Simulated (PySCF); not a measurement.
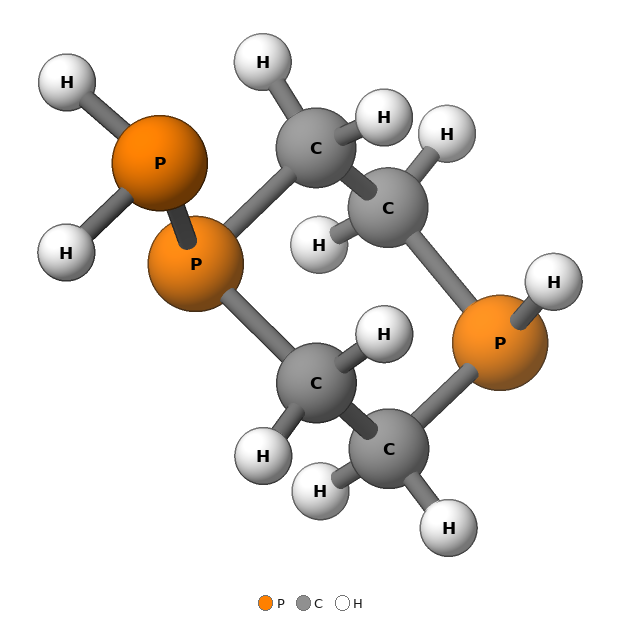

The geometry was computed by an optimisation with GFN2-xTB. No frequency run is at hand to confirm it as a minimum. Level of theory: PBE0/pcSseg-1, gas phase (PySCF 2.14.0).

What does the calculation give?

The species is C4H11P3 (`PP1CCPCC1`).
- dipole moment: 0.70 D
- HOMO energy (Kohn–Sham orbital): −6.47 eV
- LUMO energy (Kohn–Sham orbital): 0.10 eV
- HOMO–LUMO gap: 6.57 eV

The geometry is semi-empirical. Around P such bond lengths and angles can be off by a tenth of an ångström or more and by several degrees, and values that hang on the shape move with them.

The PBE0/pcSseg-1 NMR shielding run behind this (18 atoms in its input) needed 87 s of wall time on one thread (processor not recorded).
